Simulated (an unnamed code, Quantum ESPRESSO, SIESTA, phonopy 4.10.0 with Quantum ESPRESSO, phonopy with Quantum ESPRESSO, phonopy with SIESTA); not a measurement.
**LiCdBr3 (Pm-3m): modes at Γ in several programs**

Is this structure of LiCdBr3 (Pm-3m) stable at the zone centre, and do the programs agree?

Method: DFT LDA, scalar-relativistic, plane waves, JTH PAW pseudopotentials (first level), in Quantum ESPRESSO 7.5.

The structure was built from a prototype and need not be the compound's stable phase.

### Step 1. The starting structure

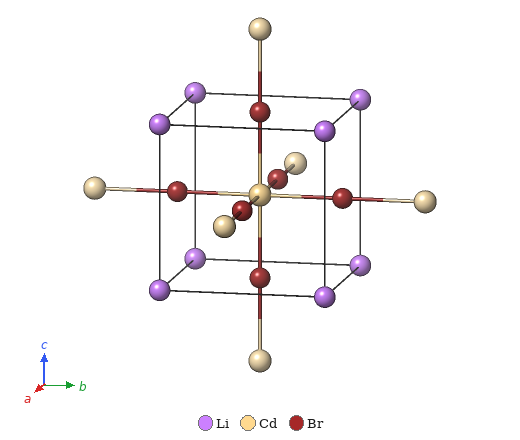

Start, viewed slightly off an axis; lithium purple, cadmium orange, bromine red. Some periodic images of atoms are drawn too.

### Step 2. A probe with smearing

A cheap run with smearing and empty bands tells whether the crystal has a gap, which sets the smearing width and the k meshes later on.

This step: DFT LDA, scalar-relativistic, plane waves, PAW; PAW set soft_1 (unnamed code).

input.yaml reads:

```yaml
crystal:
  lattice:
    - [5.7036, 0.0, 0.0]
    - [0.0, 5.7036, 0.0]
    - [0.0, 0.0, 5.7036]
  atoms:
    - { symbol: Li, position: [0.0, 0.0, 0.0] }
    - { symbol: Cd, position: [0.5, 0.5, 0.5] }
    - { symbol: Br, position: [0.5, 0.5, 0.0] }
    - { symbol: Br, position: [0.5, 0.0, 0.5] }
    - { symbol: Br, position: [0.0, 0.5, 0.5] }
kpoints:
  mp_grid: { grid: [4, 4, 4] }
hamiltonian:
  xc: lda
  pseudopotentials: { kind: paw, paw: { folder: soft_1 }, xc_functional: pbe }
scf:
  occupations: { method: gaussian, width: 0.1 }
output:
  forces: true
  stress: true
  eigenvalues: true
```

Command:

```sh
$ dft run input.yaml --threads 4 --pin off --max-ram 9216MiB --backend cpu --events-out ev --progress --plain --runs-dir out
```

Numbers of over 12 decimals in the logs are rounded to 6 here.

Output:

```text
Engine: dft, aarch64-unknown-linux-gnu
Pseudopotentials: kind: paw
Pseudopotential: Li, paw, valence charge 3, recommended cutoff 420 eV (normal), soft_1/Li.paw
Pseudopotential: Cd, paw, valence charge 20, recommended cutoff 420 eV (normal), soft_1/Cd.paw
Pseudopotential: Br, paw, valence charge 7, recommended cutoff 420 eV (normal), soft_1/Br.paw
Functional definition: SPW92
  exchange = slater_x
  correlation = pw_c
Crystal: 5 atoms, lattice volume = 185.544 Å³
Basis set: ecut = 420 eV, 3695 PW (Γ)
Bands: 27, of which v1, the nominal top of the filled ones, is band 22 counted from 1 (21 counted from 0)
Symmetry: 48 space group operations
Space group: Pm-3m (ITA 221), of the structure as read, at distance tolerance 5.7e-5 Å
k-points: 10 of 64
Non-local potential: Li, projectors of the file, l = 0: 3, l = 1: 2, l = 2: 1
Non-local potential: Cd, projectors of the file, l = 0: 3, l = 1: 2, l = 2: 2, l = 3: 1
[...]
--- Forces (eV/Å), atoms counted from 1 ---
  atom   1  Li    -0.00000000    -0.00000000    -0.00000000
  atom   2  Cd     0.00000000     0.00000000    -0.00000000
  atom   3  Br     0.00000000     0.00000000     0.00000000
  atom   4  Br    -0.00000000    -0.00000000    -0.00000000
  atom   5  Br    -0.00000000     0.00000000     0.00000000
  max |Σ_I F_I| component: 1.58e-29 eV/Å
--- Stress (GPa, compression-positive) ---
       -4.266235       0.000000       0.000000
        0.000000      -4.266235       0.000000
        0.000000       0.000000      -4.266235
  P = ⅓ Tr σ = -4.2662 GPa (-42.662 kbar)
--- Band table (eV; the first three rows and the last of 10) ---
  k-point 0: bands = [... 18 lower, 0.1755, 0.2712, 0.2712, 0.2712, 0.9730, 3.7924, 7.7118, 7.7118, ... 1 higher]
  k-point 1: bands = [... 18 lower, 0.0884, 0.1090, 0.2464, 0.2464, 2.2842, 4.2591, 6.5651, 7.3630, ... 1 higher]
  k-point 2: bands = [... 18 lower, -0.0384, 0.0454, 0.2493, 0.2493, 3.6785, 5.1603, 5.5090, 7.1251, ... 1 higher]
  k-point 9: bands = [... 18 lower, 0.5540, 0.7304, 0.7304, 0.7304, 4.5568, 5.7947, 5.7947, 5.7947, ... 1 higher]
[key lines of the parts left out:]
SCF converged after 9 iterations
Free energy (F): -16404.560068 eV
Fermi energy:    0.890869 eV
```

The job ended after 0.87 s (4 threads of Arm Neoverse V2, shared host; peak memory 0.43 GiB).

Numbers from this step:

* pressure: -4.266 GPa
* volume per atom: 37.11 Å³
* gap on the k-mesh: 0.2426 eV

A gap of 0.24 eV on this mesh is too small to trust, so smearing is kept; the start stands at -4.3 GPa.

### Step 3. The level's own cell, Quantum ESPRESSO LDA

A level has its own equilibrium cell, which is sought here; levels that aren't relaxed below take the first one's cell. Plane waves with JTH PAW potentials: the basis doesn't move with the atoms and converges with the cutoff.

This step: DFT LDA, scalar-relativistic, plane waves, JTH PAW pseudopotentials (Quantum ESPRESSO 7.5).

relax.py reads:

```python
import os
import numpy as np
from ase.io import read, write
from ase.calculators.espresso import Espresso, EspressoProfile
from ase.constraints import FixSymmetry
from ase.optimize import BFGS
from ase.filters import FrechetCellFilter

def calculator(label):
    return Espresso(profile=EspressoProfile(command='mpirun -n 4 pw.x -nk 4', pseudo_dir=os.path.abspath('pseudo')), directory=label,
                    pseudopotentials={'Li': 'Li.upf', 'Cd': 'Cd.upf', 'Br': 'Br.upf'}, kpts=(6, 6, 6),
                    input_data=dict(ecutwfc=68.0, ecutrho=340.0, occupations='smearing', smearing='fd', degauss=0.00735, conv_thr=1e-10,
                                    mixing_beta=0.7, electron_maxstep=200, tprnfor=True, tstress=True))

atoms = read('POSCAR')
atoms.set_constraint(FixSymmetry(atoms, symprec=1e-3))
atoms.calc = calculator('relax')
opt = BFGS(FrechetCellFilter(atoms), trajectory='relax.traj')
if not opt.run(fmax=0.002, steps=80):
    raise RuntimeError('relaxation not converged')
print('cell', atoms.cell.cellpar().round(4), 'volume per atom', round(atoms.get_volume() / len(atoms), 4))
```

POSCAR reads:

```
Li Cd Br
 1.0000000000000000
     5.7035999999999998    0.0000000000000000    0.0000000000000000
     0.0000000000000000    5.7035999999999998    0.0000000000000000
     0.0000000000000000    0.0000000000000000    5.7035999999999998
 Li  Cd  Br 
   1   1   3
Direct
  0.0000000000000000  0.0000000000000000  0.0000000000000000
  0.5000000000000000  0.5000000000000000  0.5000000000000000
  0.5000000000000000  0.5000000000000000  0.0000000000000000
  0.5000000000000000  0.0000000000000000  0.5000000000000000
  0.0000000000000000  0.5000000000000000  0.5000000000000000
```

Command:

```sh
$ python relax.py
```

Output:

```text
[clock times left out]
Step          Energy          fmax
BFGS:    0   -13331.913595        0.984946
BFGS:    1   -13331.954545        0.956530
BFGS:    2   -13332.386549        0.450971
BFGS:    3   -13332.464238        0.193711
BFGS:    4   -13332.477881        0.021909
BFGS:    5   -13332.478056        0.000748
cell [ 5.324  5.324  5.324 90.    90.    90.   ] volume per atom 30.1826
```

Relaxation path:

```csv
step,energy less that of the first step (eV),volume (Å³)
1,0.0000,185.54
2,-0.0410,183.98
3,-0.4730,163.18
4,-0.5506,146.61
5,-0.5643,151.41
6,-0.5645,150.91
```

```csv
"conventional cell, symmetrised",before,after,change
a (Å),5.704,5.324,-6.7 %
b (Å),5.704,5.324,-6.7 %
c (Å),5.704,5.324,-6.7 %
volume (Å³/atom),37.11,30.18,-18.7 %
```

Final coordinates:

```xyz
5
Lattice="5.3240 0.0000 0.0000 0.0000 5.3240 0.0000 0.0000 0.0000 5.3240" Properties=species:S:1:pos:R:3 pbc="T T T"
Li    0.0000    0.0000    0.0000
Cd    2.6620    2.6620    2.6620
Br    2.6620    2.6620    0.0000
Br    2.6620    0.0000    2.6620
Br    0.0000    2.6620    2.6620
```

Worked out from the results:

```yaml
volume_per_atom: 30.18 Å³
```

The cutoff is raised for this step, since the stress converges more slowly than the forces and a low one would shrink the cell.

### Step 4. Displaced cells, Quantum ESPRESSO LDA (own cell)

At the zone centre all cells move alike, so single atoms of the unit cell are moved, by 0.01 Å along the few directions that symmetry leaves unlike.

forces.py reads:

```python
import os
import numpy as np
from ase.io import read, write
from ase.calculators.espresso import Espresso, EspressoProfile
from glob import glob

def calculator(label):
    return Espresso(profile=EspressoProfile(command='mpirun -n 4 pw.x -nk 4', pseudo_dir=os.path.abspath('pseudo')), directory=label,
                    pseudopotentials={'Li': 'Li.upf', 'Cd': 'Cd.upf', 'Br': 'Br.upf'}, kpts=(6, 6, 6),
                    input_data=dict(ecutwfc=50.0, ecutrho=250.0, occupations='smearing', smearing='fd', degauss=0.00735, conv_thr=1e-10,
                                    mixing_beta=0.7, electron_maxstep=200, tprnfor=True, tstress=False))

forces = []
for name in sorted(glob('POSCAR-*')):
    atoms = read(name, format='vasp')
    atoms.calc = calculator(name.replace('POSCAR', 'disp'))
    forces.append(atoms.get_forces())
    print(name, 'energy', round(atoms.get_potential_energy(), 6), 'eV  largest force', round(float(abs(forces[-1]).max()), 5), 'eV/A', flush=True)
np.save('forces.npy', np.array(forces))
```

POSCAR reads:

```
Li Cd Br
 1.0000000000000000
     5.3240498999999994    0.0000000000000000    0.0000000000000000
     0.0000000000000000    5.3240498999999994    0.0000000000000000
     0.0000000000000000    0.0000000000000000    5.3240498999999994
 Li  Cd  Br 
   1   1   3
Direct
  0.0000000000000000  0.0000000000000000  0.0000000000000000
  0.5000000000000000  0.5000000000000000  0.5000000000000000
  0.5000000000000000  0.5000000000000000  0.0000000000000000
  0.5000000000000000  0.0000000000000000  0.5000000000000000
  0.0000000000000000  0.5000000000000000  0.5000000000000000
```

displace.py reads:

```python
import phonopy
from phonopy.interface.calculator import read_crystal_structure, write_supercells_with_displacements

cell, info = read_crystal_structure('POSCAR', interface_mode='vasp')
ph = phonopy.Phonopy(cell, supercell_matrix=[1, 1, 1], primitive_matrix='P')
ph.generate_displacements(distance=0.01)
write_supercells_with_displacements('vasp', ph.supercell, ph.supercells_with_displacements)
ph.save('phonopy_disp.yaml')
print(len(ph.supercells_with_displacements), 'displaced supercells of', len(ph.supercell), 'atoms')
```

Command:

```sh
$ python displace.py
$ python forces.py
```

Output:

```text
POSCAR-001 energy -13332.457606 eV  largest force 0.00734 eV/A
POSCAR-002 energy -13332.45736 eV  largest force 0.05441 eV/A
POSCAR-003 energy -13332.457383 eV  largest force 0.0543 eV/A
```

Hardware: 4 MPI ranks.

The largest force components lie between 0.0073 and 0.054 eV/Å. The forces are taken at 50 Ry, well under the cutoff of the relaxation, so they carry a larger basis error.

### Step 5. Force constants by phonopy, Quantum ESPRESSO LDA (own cell)

Forces over shifts give the constants, symmetry fills in the rest, and the drift of the forces is removed so that the acoustic modes vanish at Γ.

phonons.py reads:

```python
import numpy as np
import phonopy

ph = phonopy.load('phonopy_disp.yaml', produce_fc=False, is_nac=False)
f = np.load('forces.npy')
ph.forces = f - f.mean(axis=1, keepdims=True)
ph.produce_force_constants()
ph.symmetrize_force_constants()
ph.run_qpoints([[0, 0, 0]])
print('THz', np.round(ph.qpoints.frequencies[0], 3))
ph.set_irreps([0, 0, 0], degeneracy_tolerance=0.05)
ph.show_irreps()
```

Command:

```sh
$ python phonons.py
```

Output:

```text
THz [-5.251 -5.251 -5.251 -1.167 -1.167 -1.167 -0.     0.     0.     1.112
  1.112  1.112  5.737  5.737  5.737]

-------------------------------
  Irreducible representations
-------------------------------
q-point: [0. 0. 0.]
Point group: m-3m
Point group at q-point: m-3m

Original rotation matrices:

     1         2         3         4         5         6
 --------  --------  --------  --------  --------  --------
  1  0  0  -1  0  0   0 -1  0   0  1  0  -1  0  0   1  0  0
  0  1  0   0 -1  0   1  0  0  -1  0  0   0 -1  0   0  1  0
  0  0  1   0  0 -1   0  0  1   0  0 -1   0  0  1   0  0 -1

     7         8         9        10        11        12
 --------  --------  --------  --------  --------  --------
  0  1  0   0 -1  0   1  0  0  -1  0  0   0 -1  0   0  1  0
 -1  0  0   1  0  0   0 -1  0   0  1  0  -1  0  0   1  0  0
  0  0  1   0  0 -1   0  0 -1   0  0  1   0  0 -1   0  0  1

    13        14        15        16        17        18
 --------  --------  --------  --------  --------  --------
 -1  0  0   1  0  0   0  1  0   0 -1  0   0  0  1   0  0 -1
  0  1  0   0 -1  0   1  0  0  -1  0  0   1  0  0  -1  0  0
  0  0 -1   0  0  1   0  0 -1   0  0  1   0  1  0   0 -1  0

    19        20        21        22        23        24
 --------  --------  --------  --------  --------  --------
  0  0  1   0  0 -1   0  0  1   0  0 -1   0  0  1   0  0 -1
  0 -1  0   0  1  0  -1  0  0   1  0  0   0  1  0   0 -1  0
  1  0  0  -1  0  0   0 -1  0   0  1  0  -1  0  0   1  0  0

    25        26        27        28        29        30
 --------  --------  --------  --------  --------  --------
  0  0 -1   0  0  1   0  0 -1   0  0  1   0  0 -1   0  0  1
  1  0  0  -1  0  0   0 -1  0   0  1  0  -1  0  0   1  0  0
  0 -1  0   0  1  0  -1  0  0   1  0  0   0  1  0   0 -1  0

    31        32        33        34        35        36
 --------  --------  --------  --------  --------  --------
  0  0 -1   0  0  1   0  1  0   0 -1  0   1  0  0  -1  0  0
[...]
37        38        39        40        41        42
 --------  --------  --------  --------  --------  --------
[...]
43        44        45        46        47        48
 --------  --------  --------  --------  --------  --------
[...]
Transformation matrix:

 1.000  0.000  0.000
 0.000  1.000  0.000
 0.000  0.000  1.000

Rotation matrices after transformation matrix:

     E         i        C4        S4       C4^2       sgh
 --------  --------  --------  --------  --------  --------
[...]
C4        S4       C4^2       sgh       C2        sgd
 --------  --------  --------  --------  --------  --------
[...]
C4^2       sgh       C2        sgd       C3        S6
 --------  --------  --------  --------  --------  --------
[...]
C2        sgd       C3        S6        C4        S4
 --------  --------  --------  --------  --------  --------
[...]
C3        S6        C2        sgd       C3        S6
 --------  --------  --------  --------  --------  --------
[...]
C4        S4        C3        S6        C4        S4
 --------  --------  --------  --------  --------  --------
[...]
0  1  0   0 -1  0   0  0  1   0  0 -1   0  0  1   0  0 -1
  1  0  0  -1  0  0   1  0  0  -1  0  0   0 -1  0   0  1  0

    C3        S6        C2        sgd       C3        S6
 --------  --------  --------  --------  --------  --------
  0 -1  0   0  1  0  -1  0  0   1  0  0   0 -1  0   0  1  0
  0  0  1   0  0 -1   0  0  1   0  0 -1   0  0 -1   0  0  1
 -1  0  0   1  0  0   0  1  0   0 -1  0   1  0  0  -1  0  0

    C2        sgd       C3        S6        C4        S4
 --------  --------  --------  --------  --------  --------
 -1  0  0   1  0  0   0  1  0   0 -1  0   1  0  0  -1  0  0
  0  0 -1   0  0  1   0  0 -1   0  0  1   0  0 -1   0  0  1
  0 -1  0   0  1  0  -1  0  0   1  0  0   0  1  0   0 -1  0

Character table:

  1 (  -5.251): T1u
    ( 3,   0.0) ( 3, 180.0) ( 1,   0.0) ( 1, 180.0) ( 1, 180.0) ( 1,   0.0)
    ( 1,   0.0) ( 1, 180.0) ( 1, 180.0) ( 1,   0.0) ( 1, 180.0) ( 1,   0.0)
    ( 1, 180.0) ( 1,   0.0) ( 1, 180.0) ( 1,   0.0) ( 0,   0.0) ( 0,   0.0)
    ( 1, 180.0) ( 1,   0.0) ( 0,   0.0) ( 0,   0.0) ( 1,   0.0) ( 1, 180.0)
    ( 0,   0.0) ( 0,   0.0) ( 1, 180.0) ( 1,   0.0) ( 0,   0.0) ( 0,   0.0)
    ( 1,   0.0) ( 1, 180.0) ( 0,   0.0) ( 0,   0.0) ( 1,   0.0) ( 1, 180.0)
    ( 0,   0.0) ( 0,   0.0) ( 1, 180.0) ( 1,   0.0) ( 0,   0.0) ( 0,   0.0)
    ( 1, 180.0) ( 1,   0.0) ( 0,   0.0) ( 0,   0.0) ( 1,   0.0) ( 1, 180.0)

  4 (  -1.167): T2u
    ( 3,   0.0) ( 3, 180.0) ( 1, 180.0) ( 1,   0.0) ( 1, 180.0) ( 1,   0.0)
    ( 1, 180.0) ( 1,   0.0) ( 1, 180.0) ( 1,   0.0) ( 1,   0.0) ( 1, 180.0)
    ( 1, 180.0) ( 1,   0.0) ( 1,   0.0) ( 1, 180.0) ( 0,   0.0) ( 0,   0.0)
    ( 1,   0.0) ( 1, 180.0) ( 0,   0.0) ( 0,   0.0) ( 1, 180.0) ( 1,   0.0)
    ( 0,   0.0) ( 0,   0.0) ( 1,   0.0) ( 1, 180.0) ( 0,   0.0) ( 0,   0.0)
    ( 1, 180.0) ( 1,   0.0) ( 0,   0.0) ( 0,   0.0) ( 1, 180.0) ( 1,   0.0)
    ( 0,   0.0) ( 0,   0.0) ( 1,   0.0) ( 1, 180.0) ( 0,   0.0) ( 0,   0.0)
    ( 1,   0.0) ( 1, 180.0) ( 0,   0.0) ( 0,   0.0) ( 1, 180.0) ( 1,   0.0)

  7 (   0.000): T1u
[...]
10 (   1.112): T1u
[...]
13 (   5.737): T1u
    ( 3,   0.0) ( 3, 180.0) ( 1,   0.0) ( 1, 180.0) ( 1, 180.0) ( 1,   0.0)
    ( 1,   0.0) ( 1, 180.0) ( 1, 180.0) ( 1,   0.0) ( 1, 180.0) ( 1,   0.0)
    ( 1, 180.0) ( 1,   0.0) ( 1, 180.0) ( 1,   0.0) ( 0,   0.0) ( 0,   0.0)
    ( 1, 180.0) ( 1,   0.0) ( 0,   0.0) ( 0,   0.0) ( 1,   0.0) ( 1, 180.0)
    ( 0,   0.0) ( 0,   0.0) ( 1, 180.0) ( 1,   0.0) ( 0,   0.0) ( 0,   0.0)
    ( 1,   0.0) ( 1, 180.0) ( 0,   0.0) ( 0,   0.0) ( 1,   0.0) ( 1, 180.0)
    ( 0,   0.0) ( 0,   0.0) ( 1, 180.0) ( 1,   0.0) ( 0,   0.0) ( 0,   0.0)
    ( 1, 180.0) ( 1,   0.0) ( 0,   0.0) ( 0,   0.0) ( 1,   0.0) ( 1, 180.0)
```

Numbers from this step:

```yaml
highest_optical_zone_centre_mode_no_lo_to_term: 191.4 cm⁻¹
lowest_optical_zone_centre_mode: -175.2 cm⁻¹
```

No LO-TO term; unit eigenvectors of the mass-weighted matrix. Modes at Γ, with each element's share of the kinetic energy (negative means imaginary):

```csv
mode,frequency (cm⁻¹),symmetry,Li %,Cd %,Br %
1,-175.2,T1u,94,0,6
2,-175.2,T1u,94,0,6
3,-175.2,T1u,94,0,6
4,-38.9,T2u,0,0,100
5,-38.9,T2u,0,0,100
6,-38.9,T2u,0,0,100
7,0.0,T1u,2,31,67
8,0.0,T1u,2,31,67
9,0.0,T1u,2,31,67
10,37.1,T1u,4,42,54
11,37.1,T1u,4,42,54
12,37.1,T1u,4,42,54
13,191.4,T1u,0,26,74
14,191.4,T1u,0,26,74
15,191.4,T1u,0,26,74
```

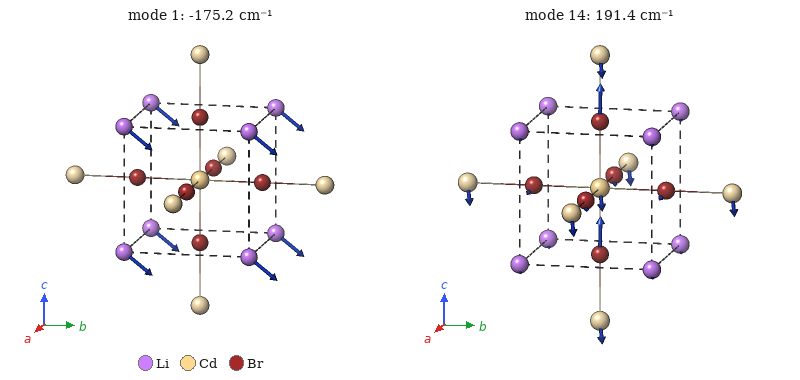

Displacement patterns of modes 1 and 14 at Γ; arrows are exaggerated. Some periodic images of atoms are drawn too.

The lowest optical mode at Γ is imaginary, 175i cm⁻¹.

### Step 6. The level's own cell, SIESTA LDA DZP

A level has its own equilibrium cell, which is sought here; levels that aren't relaxed below take the first one's cell. Strictly confined atomic orbitals (DZP) keep the basis small; forces then carry an error of the basis and a ripple from the real-space grid.

This step: DFT LDA, numerical atomic orbitals (DZP), PseudoDojo norm-conserving pseudopotentials converted to PSML (SIESTA 5.4.2).

relax.py reads:

```python
import os
import numpy as np
from ase.io import read, write
from ase.units import Rydberg
from ase.calculators.siesta import Siesta
from ase.calculators.siesta.parameters import Species
from ase.constraints import FixSymmetry
from ase.optimize import BFGS
from ase.filters import FrechetCellFilter

def calculator(label):
    return Siesta(label='siesta', directory=label, command='mpirun -n 4 siesta < PREFIX.fdf > PREFIX.out', xc='PW92', basis_set='DZP',
                  energy_shift=0.002 * Rydberg, mesh_cutoff=800 * Rydberg, spin='non-polarized', pseudo_path=os.path.abspath('pseudo'), symlink_pseudos=True,
                  species=[Species(symbol=e, basis_set='DZP', pseudopotential=e + '.psml') for e in ['Li', 'Cd', 'Br']],
                  fdf_arguments={'kgrid.MonkhorstPack': ['6 0 0 0.0', '0 6 0 0.0', '0 0 6 0.0'], 'SCF.DM.Tolerance': 1e-6, 'MaxSCFIterations': 200, 'SCF.MustConverge': True,
                                 'ElectronicTemperature': '0.1 eV', 'SCF.Mixer.Weight': 0.2, 'SCF.Mixer.History': 8, 'Diag.ParallelOverK': True, 'PAO.Polarization.NonPerturbative': True,
                                 'Grid.CellSampling': ['0.5 0.5 0.0', '0.5 0.0 0.5', '0.0 0.5 0.5']})

atoms = read('POSCAR')
atoms.set_constraint(FixSymmetry(atoms, symprec=1e-3))
atoms.calc = calculator('relax')
opt = BFGS(FrechetCellFilter(atoms), trajectory='relax.traj')
if not opt.run(fmax=0.002, steps=80):
    raise RuntimeError('relaxation not converged')
print('cell', atoms.cell.cellpar().round(4), 'volume per atom', round(atoms.get_volume() / len(atoms), 4))
```

POSCAR is that of step 4.

Command:

```sh
$ python relax.py
```

Output:

```text
[clock times left out]
Step          Energy          fmax
BFGS:    0    -6254.803934        0.049929
BFGS:    1    -6254.804036        0.046965
BFGS:    2    -6254.804829        0.000999
cell [ 5.3369  5.3369  5.3369 90.     90.     90.    ] volume per atom 30.4009
```

Hardware: 4 MPI ranks.

The steps of the relaxation:

```csv
step,energy less that of the first step (eV),volume (Å³)
1,0.0000,150.91
2,-0.0001,150.98
3,-0.0009,152.00
```

```csv
"conventional cell, symmetrised",before,after,change
a (Å),5.324,5.337,+0.2 %
b (Å),5.324,5.337,+0.2 %
c (Å),5.324,5.337,+0.2 %
volume (Å³/atom),30.18,30.40,+0.7 %
```

The relaxed structure:

```xyz
5
Lattice="5.3369 0.0000 0.0000 0.0000 5.3369 0.0000 0.0000 0.0000 5.3369" Properties=species:S:1:pos:R:3 pbc="T T T"
Li    0.0000    0.0000    0.0000
Cd    2.6684    2.6684    2.6684
Br    2.6684    2.6684    0.0000
Br    2.6684    0.0000    2.6684
Br    0.0000    2.6684    2.6684
```

Numbers from this step:

| Quantity | Value |
| --- | --- |
| volume per atom | 30.40 Å³ |

Its volume is 0.7 % above that of the first level.

(Part 1 of 2 ends here.)

[Host names and launcher messages were left out of these logs when they were recorded.]

[Logs are printed without paths, hosts, clocks, repeated set-up lines and the standing remarks that a program may print on its own settings, such as how far it seeks lower states.]

[Hosts, paths, dates, database ids (printed as entryN), source tags and the programs' standing remarks are cut or masked in the printed files.]
